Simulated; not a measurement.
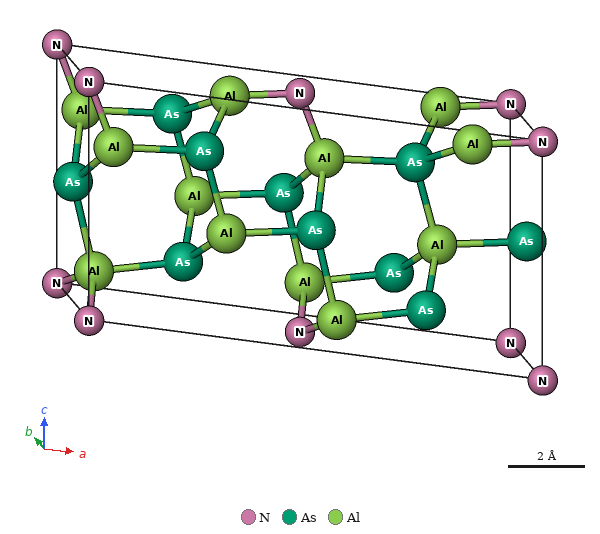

Fig. 1: The starting structure (ball-and-stick view of the cell 2 times as large as that of the calculation, set on its symmetry axes, seen slightly off an axis). An atom can appear more than once, as a periodic image.

# Geometry relaxation, with input and output: Al4As3N (part 1 of 2)

The run: geometry relaxation of Al4As3N (8 atoms in the cell). Method and program: DFT, r2SCAN, plane waves, PAW, no spin polarisation.

The structure was built on a prototype by a generator; it need not be a known phase. The geometry comes from this level: PBE.

Log:
```
Engine: dft, aarch64-unknown-linux-gnu
Pseudopotentials: kind: paw
Pseudopotential: N, paw, valence charge 5, recommended cutoff 500 eV (meta_gga), N.paw
Pseudopotential: As, paw, valence charge 15, recommended cutoff 500 eV (meta_gga), As.paw
Pseudopotential: Al, paw, valence charge 3, recommended cutoff 500 eV (meta_gga), Al.paw
Functional definition: r2SCAN
  parameter k0 = 0.174
  parameter k1 = 0.065
  parameter a1 = 4.9479
  exchange = r2scan_x(k0 = k0, k1 = k1, a1 = a1)
  correlation = r2scan_c
Crystal: 8 atoms, lattice volume = 156.309 Å³
Basis set: ecut = 500 eV, 3941 PW (Γ), exchange–correlation on 200×200×200 points (64 copies of the dense FFT grid, shifted against one another)
Bands: 39, of which v1, the nominal top of the filled ones, is band 31 counted from 1 (30 counted from 0)
Symmetry: 2 space group operations
Space group: Cm (ITA 8), of the structure as read, at distance tolerance 5.4e-5 Å
k-points: 47 of 144 (time reversal used)
Non-local potential: N, projectors of the file, l = 0: 2, l = 1: 2, l = 2: 1
Non-local potential: As, projectors of the file, l = 0: 2, l = 1: 2, l = 2: 3, l = 3: 1
Non-local potential: Al, projectors of the file, l = 0: 2, l = 1: 2, l = 2: 1
PAW form: soft (Blöchl's): semilocal exchange-correlation on the pseudo side does not see the compensation charge
PAW frozen core: N, regenerated for the run's functional (the file was generated under x = pbe(κ = 0.804, μ = 0.2195149727645171), c = pbe(β = 0.06672455060314922))
PAW frozen core: As, regenerated for the run's functional (the file was generated under x = pbe(κ = 0.804, μ = 0.2195149727645171), c = pbe(β = 0.06672455060314922))
PAW frozen core: Al, regenerated for the run's functional (the file was generated under x = pbe(κ = 0.804, μ = 0.2195149727645171), c = pbe(β = 0.06672455060314922))
PAW one-centre angular grid: N, 302 points (default); XC on 160 Gauss nodes
PAW one-centre angular grid: As, 590 points (default); XC on 160 Gauss nodes
PAW one-centre angular grid: Al, 302 points (default); XC on 160 Gauss nodes
Initial density: superposition of atomic densities (neutral atoms: chi_scale 0, normalization atom), corrected by the library's trained network
Initial wavefunctions: pseudopotential atomic-orbital guess
Functional: x = r2scan, c = r2scan; τ floored in thin density (d = 2e-4 eV/Å³)
SCF iter   1: F=—  HF=-17145.130108 eV  |F-HF|=—  |Δ(HF+E_count)|=         —  Δρ=5.04e-3  dr2=8.79e-2  dr2_τ=1.06e-1  ethr=1.77e-3  ⟨swp⟩=7.4  Hψ=8406  notcnv=0  defer=1
preconditioner: auto → Resta (q_TF=auto, 2.339 Å⁻¹)  ε∞=4.0  [insulator: Δε(μ)=0.232 eV  Ē_g=9.673 eV  σ=0.020 eV  W_gap=0.99  n_scr=36 (ndim 8)  ℏωp=16.8 eV  f_vac=0.001  D(μ)=0.00/eV (n_scr^D=0)  ε∞_Penn≈4.0]
SCF iter   2: F=—  HF=-17145.236096 eV  |F-HF|=—  |Δ(HF+E_count)|=   1.06e-1  Δρ=3.18e-3  dr2=2.70e-2  dr2_τ=2.69e-4  ethr=1.42e-4  ⟨swp⟩=3.0  Hψ=4186  notcnv=0  defer=115
SCF iter   3: F=—  HF=-17145.232110 eV  |F-HF|=—  |Δ(HF+E_count)|=   3.99e-3  Δρ=1.48e-3  dr2=4.55e-3  dr2_τ=2.72e-4  ethr=4.35e-5  ⟨swp⟩=2.9  Hψ=2859  notcnv=0  defer=68
automatic band count: iteration 3 solves 38 bands in place of 39: the levels show a gap, and the empty bands left out lie too high to hold charge; the band table lists the bands solved (type scf.n_extra_bands for more)
SCF iter   4: F=—  HF=-17145.231590 eV  |F-HF|=—  |Δ(HF+E_count)|=   5.20e-4  Δρ=4.70e-4  dr2=3.46e-4  dr2_τ=5.46e-5  ethr=7.33e-6  ⟨swp⟩=2.0  Hψ=2730  notcnv=0  defer=68
SCF iter   5: F=—  HF=-17145.231632 eV  |F-HF|=—  |Δ(HF+E_count)|=   4.17e-5  Δρ=2.16e-4  dr2=7.99e-5  dr2_τ=6.65e-6  ethr=5.57e-7  ⟨swp⟩=2.0  Hψ=2382  notcnv=0  defer=68
SCF iter   6: F=—  HF=-17145.231697 eV  |F-HF|=—  |Δ(HF+E_count)|=   6.57e-5  Δρ=5.16e-5  dr2=5.96e-6  dr2_τ=2.71e-7  ethr=1.29e-7  ⟨swp⟩=2.0  Hψ=2465  notcnv=0  defer=68
SCF iter   7: F=—  HF=-17145.231699 eV  |F-HF|=—  |Δ(HF+E_count)|=   1.18e-6  Δρ=9.82e-6  dr2=1.84e-7  dr2_τ=6.34e-9  ethr=9.61e-9  ⟨swp⟩=2.0  Hψ=2474  notcnv=0  defer=68
SCF iter   8: F=-17145.231699 eV  HF=-17145.231699 eV  |F-HF|=4.77e-9  |Δ(HF+E_count)|=   9.80e-8  Δρ=2.48e-6  dr2=1.12e-8  dr2_τ=1.68e-10  ethr=1.61e-10  ⟨swp⟩=4.0  Hψ=5577  notcnv=0
SCF 1 converged in 8 iterations: F = -17145.231699 eV  dr2 = 1.12e-8
  greatest PAW one-centre occupation: 0.999 electrons in one spin orbital (limit 2), on the As atom at site 1 (counted from 0), in its partial waves of l = 2
relax step   1: F+E_penalty+E_count = -17145.23169867 eV  Δ(F+E_penalty+E_count) = +0.000e0 eV  max|allowed force component| = 1.503e-1 eV/Å  Δτ_max = 0.0000 Å  P = -2.258 GPa  Ω = 156.309 Å³  (8 SCF iters, dr2 threshold 1.00e-7 eV, accepted)
Crystal: 8 atoms, lattice volume = 152.779 Å³
Basis set: ecut = 500 eV, 3855 PW (Γ), exchange–correlation on 200×200×200 points (64 copies of the dense FFT grid, shifted against one another)
Initial density: handed on by an earlier stage of this run
Initial wavefunctions: those handed on with the density
iter 1 solved again at ethr=8.00e-6 eV; its pass at ethr=3.10e-3 eV (dr2=4.96e-3 eV) is discarded
SCF iter   1: F=—  HF=-17145.255444 eV  |F-HF|=—  |Δ(HF+E_count)|=         —  Δρ=1.45e-3  dr2=4.91e-3  dr2_τ=3.26e-3  ethr=8.00e-6  ⟨swp⟩=2.1  Hψ=8990  notcnv=0
automatic band count: iteration 1 solves 36 bands in place of 39: the levels show a gap, and the empty bands left out lie too high to hold charge; the band table lists the bands solved (type scf.n_extra_bands for more)
preconditioner: auto → Resta (q_TF=auto, 2.348 Å⁻¹)  ε∞=4.5  [insulator: Δε(μ)=0.268 eV  Ē_g=9.027 eV  σ=0.020 eV  W_gap=1.00  n_scr=36 (ndim 8)  ℏωp=17.0 eV  f_vac=0.000  D(μ)=0.00/eV (n_scr^D=0)  ε∞_Penn≈4.5]
SCF iter   2: F=—  HF=-17145.261569 eV  |F-HF|=—  |Δ(HF+E_count)|=   6.12e-3  Δρ=9.37e-4  dr2=1.91e-3  dr2_τ=3.15e-5  ethr=7.92e-6  ⟨swp⟩=2.0  Hψ=2679  notcnv=0
SCF iter   3: F=—  HF=-17145.261563 eV  |F-HF|=—  |Δ(HF+E_count)|=   5.94e-6  Δρ=3.08e-4  dr2=1.90e-4  dr2_τ=3.15e-5  ethr=3.08e-6  ⟨swp⟩=2.1  Hψ=2388  notcnv=0
SCF iter   4: F=—  HF=-17145.261577 eV  |F-HF|=—  |Δ(HF+E_count)|=   1.44e-5  Δρ=9.97e-5  dr2=1.61e-5  dr2_τ=6.91e-7  ethr=3.06e-7  ⟨swp⟩=2.0  Hψ=2867  notcnv=0
SCF iter   5: F=—  HF=-17145.261579 eV  |F-HF|=—  |Δ(HF+E_count)|=   2.06e-6  Δρ=3.85e-5  dr2=3.36e-6  dr2_τ=2.41e-7  ethr=2.59e-8  ⟨swp⟩=2.0  Hψ=2444  notcnv=0
SCF iter   6: F=-17145.261579 eV  HF=-17145.261579 eV  |F-HF|=2.78e-7  |Δ(HF+E_count)|=   1.01e-8  Δρ=1.40e-5  dr2=5.05e-7  dr2_τ=2.81e-8  ethr=1.29e-9  ⟨swp⟩=4.3  Hψ=5567  notcnv=0
SCF 2 converged in 6 iterations: F = -17145.261579 eV  dr2 = 5.05e-7
relax step   2: F+E_penalty+E_count = -17145.26157905 eV  Δ(F+E_penalty+E_count) = -2.988e-2 eV  max|allowed force component| = 7.259e-2 eV/Å  Δτ_max = 0.0177 Å  P = -0.135 GPa  Ω = 152.779 Å³  energy of the carried Pulay correction = +3.056e-4 eV  (6 SCF iters, dr2 threshold 8.00e-7 eV, accepted)
Crystal: 8 atoms, lattice volume = 152.553 Å³
Basis set: ecut = 500 eV, 3845 PW (Γ), exchange–correlation on 200×200×200 points (64 copies of the dense FFT grid, shifted against one another)
iter 1 solved again at ethr=2.49e-7 eV; its pass at ethr=3.10e-3 eV (dr2=1.54e-4 eV) is discarded
SCF iter   1: F=—  HF=-17145.262039 eV  |F-HF|=—  |Δ(HF+E_count)|=         —  Δρ=3.11e-4  dr2=1.55e-4  dr2_τ=1.20e-4  ethr=2.49e-7  ⟨swp⟩=2.1  Hψ=7936  notcnv=0
automatic band count: iteration 1 solves 36 bands in place of 39: the levels show a gap, and the empty bands left out lie too high to hold charge; the band table lists the bands solved (type scf.n_extra_bands for more)
preconditioner: auto → Resta (q_TF=auto, 2.348 Å⁻¹)  ε∞=4.6  [insulator: Δε(μ)=0.241 eV  Ē_g=9.022 eV  σ=0.020 eV  W_gap=1.00  n_scr=36 (ndim 8)  ℏωp=17.0 eV  f_vac=0.001  D(μ)=0.00/eV (n_scr^D=0)  ε∞_Penn≈4.6]
SCF iter   2: F=—  HF=-17145.262076 eV  |F-HF|=—  |Δ(HF+E_count)|=   3.70e-5  Δρ=1.36e-4  dr2=3.91e-5  dr2_τ=2.36e-6  ethr=2.49e-7  ⟨swp⟩=2.0  Hψ=2365  notcnv=0
SCF iter   3: F=—  HF=-17145.262078 eV  |F-HF|=—  |Δ(HF+E_count)|=   1.95e-6  Δρ=6.79e-5  dr2=9.51e-6  dr2_τ=6.18e-7  ethr=6.31e-8  ⟨swp⟩=2.1  Hψ=2009  notcnv=0
SCF iter   4: F=-17145.262079 eV  HF=-17145.262079 eV  |F-HF|=2.81e-8  |Δ(HF+E_count)|=   9.41e-7  Δρ=1.17e-5  dr2=1.92e-7  dr2_τ=7.78e-9  ethr=5.31e-10  ⟨swp⟩=3.0  Hψ=6345  notcnv=0
SCF 3 converged in 4 iterations: F = -17145.262079 eV  dr2 = 1.92e-7
relax step   3: F+E_penalty+E_count = -17145.26207912 eV  Δ(F+E_penalty+E_count) = -5.001e-4 eV  max|allowed force component| = 1.864e-2 eV/Å  Δτ_max = 0.0050 Å  P = -0.014 GPa  Ω = 152.553 Å³  energy of the carried Pulay correction = +3.254e-4 eV  (4 SCF iters, dr2 threshold 3.29e-7 eV, accepted)
Crystal: 8 atoms, lattice volume = 152.534 Å³
iter 1 solved again at ethr=1.82e-8 eV; its pass at ethr=3.10e-3 eV (dr2=1.13e-5 eV) is discarded
SCF iter   1: F=—  HF=-17145.262114 eV  |F-HF|=—  |Δ(HF+E_count)|=         —  Δρ=8.19e-5  dr2=1.27e-5  dr2_τ=1.16e-5  ethr=1.82e-8  ⟨swp⟩=2.1  Hψ=8592  notcnv=0
automatic band count: iteration 1 solves 36 bands in place of 39: the levels show a gap, and the empty bands left out lie too high to hold charge; the band table lists the bands solved (type scf.n_extra_bands for more)
preconditioner: auto → Resta (q_TF=auto, 2.348 Å⁻¹)  ε∞=4.6  [insulator: Δε(μ)=0.235 eV  Ē_g=9.021 eV  σ=0.020 eV  W_gap=0.99  n_scr=36 (ndim 8)  ℏωp=17.0 eV  f_vac=0.001  D(μ)=0.00/eV (n_scr^D=0)  ε∞_Penn≈4.6]
SCF iter   2: F=—  HF=-17145.262115 eV  |F-HF|=—  |Δ(HF+E_count)|=   1.51e-6  Δρ=3.74e-5  dr2=2.56e-6  dr2_τ=1.59e-7  ethr=1.82e-8  ⟨swp⟩=2.0  Hψ=2432  notcnv=0
SCF iter   3: F=—  HF=-17145.262115 eV  |F-HF|=—  |Δ(HF+E_count)|=   8.36e-8  Δρ=1.71e-5  dr2=4.98e-7  dr2_τ=5.44e-8  ethr=4.13e-9  ⟨swp⟩=2.0  Hψ=2232  notcnv=0
SCF iter   4: F=—  HF=-17145.262115 eV  |F-HF|=—  |Δ(HF+E_count)|=   7.82e-8  Δρ=4.10e-6  dr2=3.47e-8  dr2_τ=9.36e-10  ethr=8.04e-10  ⟨swp⟩=2.0  Hψ=2443  notcnv=0
SCF iter   5: F=-17145.262115 eV  HF=-17145.262115 eV  |F-HF|=2.55e-10  |Δ(HF+E_count)|=   1.66e-8  Δρ=1.03e-6  dr2=1.94e-9  dr2_τ=8.94e-11  ethr=3.50e-11  ⟨swp⟩=4.0  Hψ=5419  notcnv=0
SCF 4 converged in 5 iterations: F = -17145.262115 eV  dr2 = 1.94e-9
relax step   4: F+E_penalty+E_count = -17145.26211529 eV  Δ(F+E_penalty+E_count) = -3.617e-5 eV  max|allowed force component| = 6.271e-3 eV/Å  Δτ_max = 0.0009 Å  P = -0.000 GPa  Ω = 152.534 Å³  energy of the carried Pulay correction = +3.270e-4 eV  (5 SCF iters, dr2 threshold 2.17e-8 eV, accepted)
Crystal: 8 atoms, lattice volume = 152.539 Å³
Basis set: ecut = 500 eV, 3849 PW (Γ), exchange–correlation on 200×200×200 points (64 copies of the dense FFT grid, shifted against one another)
iter 1 solved again at ethr=2.56e-9 eV; its pass at ethr=3.10e-3 eV (dr2=1.59e-6 eV) is discarded
SCF iter   1: F=—  HF=-17145.262121 eV  |F-HF|=—  |Δ(HF+E_count)|=         —  Δρ=3.10e-5  dr2=1.96e-6  dr2_τ=5.08e-6  ethr=2.56e-9  ⟨swp⟩=2.5  Hψ=8656  notcnv=0
automatic band count: iteration 1 solves 36 bands in place of 39: the levels show a gap, and the empty bands left out lie too high to hold charge; the band table lists the bands solved (type scf.n_extra_bands for more)
preconditioner: auto → Resta (q_TF=auto, 2.348 Å⁻¹)  ε∞=4.6  [insulator: Δε(μ)=0.237 eV  Ē_g=9.021 eV  σ=0.020 eV  W_gap=0.99  n_scr=36 (ndim 8)  ℏωp=17.0 eV  f_vac=0.001  D(μ)=0.00/eV (n_scr^D=0)  ε∞_Penn≈4.6]
SCF iter   2: F=—  HF=-17145.262121 eV  |F-HF|=—  |Δ(HF+E_count)|=   5.46e-8  Δρ=1.77e-5  dr2=5.37e-7  dr2_τ=1.66e-8  ethr=2.56e-9  ⟨swp⟩=2.0  Hψ=2444  notcnv=0
SCF iter   3: F=—  HF=-17145.262121 eV  |F-HF|=—  |Δ(HF+E_count)|=   5.97e-8  Δρ=7.49e-6  dr2=1.01e-7  dr2_τ=1.80e-8  ethr=8.67e-10  ⟨swp⟩=2.0  Hψ=2437  notcnv=0
SCF iter   4: F=—  HF=-17145.262121 eV  |F-HF|=—  |Δ(HF+E_count)|=   9.85e-9  Δρ=1.86e-6  dr2=5.53e-9  dr2_τ=2.23e-10  ethr=1.63e-10  ⟨swp⟩=2.0  Hψ=2408  notcnv=0
SCF iter   5: F=-17145.262121 eV  HF=-17145.262121 eV  |F-HF|=5.82e-11  |Δ(HF+E_count)|=   2.50e-9  Δρ=4.76e-7  dr2=5.09e-10  dr2_τ=2.60e-11  ethr=3.96e-12  ⟨swp⟩=4.0  Hψ=5545  notcnv=0
SCF 5 converged in 5 iterations: F = -17145.262121 eV  dr2 = 5.09e-10
relax step   5: F+E_penalty+E_count = -17145.26212103 eV  Δ(F+E_penalty+E_count) = -5.734e-6 eV  max|allowed force component| = 1.151e-3 eV/Å  Δτ_max = 0.0005 Å  P = +0.002 GPa  Ω = 152.539 Å³  energy of the carried Pulay correction = +3.267e-4 eV  (5 SCF iters, dr2 threshold 2.46e-9 eV, accepted)
Basis set: ecut = 500 eV, 3849 PW (Γ), exchange–correlation on 192×192×192 points (64 copies of the dense FFT grid, shifted against one another)
Initial wavefunctions: pseudopotential atomic-orbital guess (no wavefunctions were taken with the density)
iter 1 solved again at ethr=6.10e-8 eV; its pass at ethr=3.10e-3 eV (dr2=3.78e-5 eV) is discarded
SCF iter   1: F=—  HF=-17145.261759 eV  |F-HF|=—  |Δ(HF+E_count)|=         —  Δρ=1.68e-5  dr2=4.03e-8  dr2_τ=1.32e-7  ethr=6.10e-8  ⟨swp⟩=3.3  Hψ=13035  notcnv=0
preconditioner: auto → Resta (q_TF=auto, 2.348 Å⁻¹)  ε∞=4.0  [insulator: Δε(μ)=0.237 eV  Ē_g=9.757 eV  σ=0.020 eV  W_gap=0.99  n_scr=36 (ndim 8)  ℏωp=17.0 eV  f_vac=0.001  D(μ)=0.00/eV (n_scr^D=0)  ε∞_Penn≈4.0]
SCF iter   2: F=—  HF=-17145.261792 eV  |F-HF|=—  |Δ(HF+E_count)|=   3.29e-5  Δρ=8.81e-6  dr2=1.23e-8  dr2_τ=1.17e-8  ethr=6.50e-11  ⟨swp⟩=2.0  Hψ=3291  notcnv=0
SCF iter   3: F=—  HF=-17145.261792 eV  |F-HF|=—  |Δ(HF+E_count)|=   6.52e-8  Δρ=1.60e-6  dr2=5.32e-10  dr2_τ=3.50e-10  ethr=1.98e-11  ⟨swp⟩=2.0  Hψ=2585  notcnv=0
SCF iter   4: F=-17145.261792 eV  HF=-17145.261792 eV  |F-HF|=2.55e-11  |Δ(HF+E_count)|=   2.61e-9  Δρ=2.10e-7  dr2=3.76e-11  dr2_τ=2.13e-12  ethr=1.00e-12  ⟨swp⟩=4.0  Hψ=5690  notcnv=0
SCF 6 converged in 4 iterations: F = -17145.261792 eV  dr2 = 3.76e-11
relax step   6: F+E_penalty+E_count = -17145.26179197 eV  Δ(F+E_penalty+E_count) = +3.291e-4 eV  max|allowed force component| = 1.146e-3 eV/Å  Δτ_max = 0.0000 Å  P = +0.002 GPa  Ω = 152.539 Å³  stress off target by 5.21e-3 GPa  SCF on the basis re-selected at this cell (its energy is not comparable with the rows above)  (4 SCF iters)
```

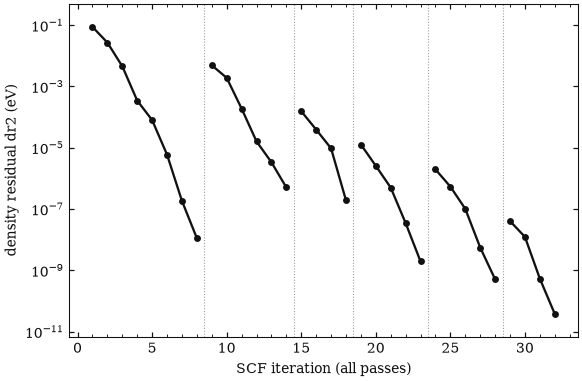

Fig. 2: Convergence of the self-consistent field: density residual dr2 against the SCF iteration. The dotted lines part the SCF passes of the relaxation: geometry steps, rejected trials and re-solves on a re-selected basis. The 6 passes take 4 to 8 iterations each, 32 in all.

The r2SCAN relaxation behind this (8 atoms in its input) took 57 s (wall time) on 4 threads of Arm Neoverse V2, with a peak memory of 1 GiB. Command: `dft run input.yaml --threads 4 --pin off --max-ram 6451MiB --backend cpu --events-out ev --progress --plain --runs-dir out`. The host was shared with other jobs. The program was a development build.
